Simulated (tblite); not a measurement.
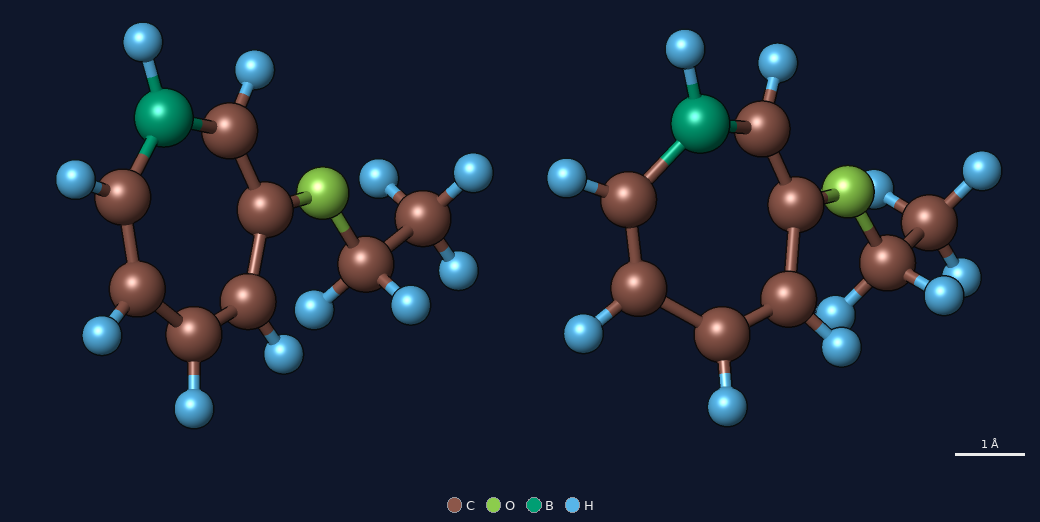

Two geometries of C8H11BO, drawn at one scale. One is the start of a relaxation, the other its converged end. The picture is a ball-and-stick view, seen from a free direction.

The calculation used GFN2-xTB geometry optimisation, gas phase in tblite. 

Which of the two is the end point?

Answer. The left one is the relaxed one. After 134 geometry steps the energy has fallen by 11.4 kcal/mol. An H atom moves most after the best rigid fit: 0.89 Å. Largest moves by element: H 0.89 Å, C 0.44 Å, B 0.39 Å, O 0.08 Å. Some distances before and after: C–C 1.499 → 1.420 Å, C–C 1.478 → 1.413 Å, B–C 1.560 → 1.511 Å, C–O 1.411 → 1.366 Å. Among the angles between lasting bonds that change: C–C–H 118.2° → 111.5°, C–C–H 118.4° → 114.1°, C–C–B 126.9° → 130.7°. The run took 0.88 s on 1 thread of Arm Neoverse V2, on a shared host.
